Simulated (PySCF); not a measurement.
**SiH2: geometry relaxation**

System: SiH2, multiplicity 3, SMILES [SiH2].
Method: PBE0-D3(BJ)/def2-SVP geometry optimisation, gas phase (PySCF 2.14.0).

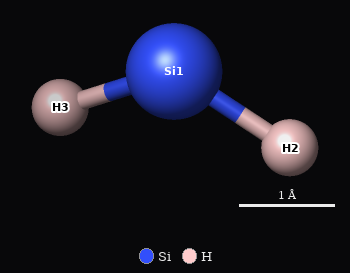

*The input geometry (ball-and-stick view, seen at a tilt; atoms are numbered from 1 in the order of the input).*

Bond lengths as drawn: H–Si 1.44 to 1.46 Å.

## Input
```
{"job": {"xc": "PBE0", "basis": "def2-SVP", "d3": "d3bj", "grid": 2, "kind": "geom", "shake": 0.01}, "charge": 0, "multiplicity": 3}
Si    -0.099675    -0.363365     0.286227
H     -0.064876     0.999764     0.806600
H      0.159082    -0.668802    -1.099453
```

The first line tells a small driver script what to run in PySCF; the rest is the geometry in Å.

Launch command:
```bash
OMP_NUM_THREADS=1 python <driver script> task.json out
```

## The program's output
```
step   0  E = -290.36129535  max force = 0.018892
step   1  E = -290.36268464  max force = 0.003085
step   2  E = -290.36273352  max force = 0.000610
step   3  E = -290.36273818  max force = 0.000038
optimisation converged
```

## Trajectory as extended XYZ (Å, eV, eV/Å), 4 frames, from step=0 to step=3
```
3
Properties=species:S:1:pos:R:3:forces:R:3 step=0 energy=-7901.13329
Si   -0.0997   -0.3634    0.2862   -0.2309  -0.5082   0.8439
H    -0.0649    0.9998    0.8066    0.0384   0.6163   0.1275
H     0.1591   -0.6688   -1.0995    0.1926  -0.1081  -0.9715
3
Properties=species:S:1:pos:R:3:forces:R:3 step=1 energy=-7901.17110
Si   -0.1104   -0.4016    0.3220    0.0271   0.1586  -0.0495
H    -0.0597    1.0202    0.7964   -0.0156  -0.1087   0.0200
H     0.1668   -0.6551   -1.1255   -0.0115  -0.0500   0.0295
3
Properties=species:S:1:pos:R:3:forces:R:3 step=2 energy=-7901.17243
Si   -0.1086   -0.3937    0.3173    0.0084   0.0314  -0.0243
H    -0.0611    1.0190    0.8024   -0.0044  -0.0155   0.0132
H     0.1663   -0.6617   -1.1268   -0.0040  -0.0159   0.0111
3
Properties=species:S:1:pos:R:3:forces:R:3 step=3 energy=-7901.17256
Si   -0.1077   -0.3907    0.3149    0.0001  -0.0014  -0.0013
H    -0.0617    1.0191    0.8057    0.0000   0.0020   0.0013
H     0.1661   -0.6649   -1.1276   -0.0001  -0.0005   0.0000
```

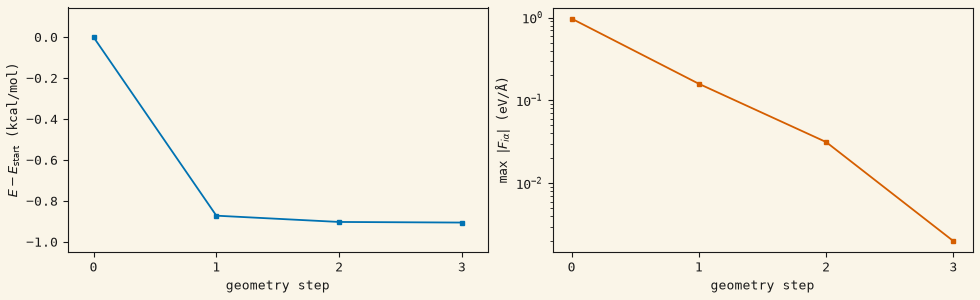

*Progress of the relaxation, step by step (steps are counted from 0).*

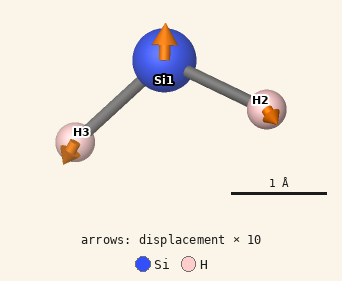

*The starting structure with the displacements as orange arrows, magnified 10 times (ball-and-stick view, seen at a tilt). The two geometries are laid on each other by the best rigid fit.*

The largest move after the best rigid fit is that of Si1, 0.040 Å. Largest moves by element: Si 0.040 Å, H 0.028 Å. Among the contacts that change: Si1–H3 1.442 → 1.494 Å, Si1–H2 1.459 → 1.494 Å. Among the angles that change: H2–Si1–H3 122.4° → 119.0°. The energy falls by 0.91 kcal/mol in 3 geometry steps. The largest force component goes from 0.97 to 0.002 eV/Å. (Atoms are counted from 1 in the order of the input.)

## Key numbers

| quantity | value |
| --- | --- |
| outcome | converged |
| total energy | −290.362738 hartree |
| ⟨S²⟩ | 2.003 |
| dipole moment | 0.03 D |
| point group | C2v |
| hardware | 1 CPU thread, shared host |
| wall time | 1.9 s |
| peak memory | 0.24 GiB |

Hardware used: one thread of Arm Neoverse V1. The machine was shared with other jobs.
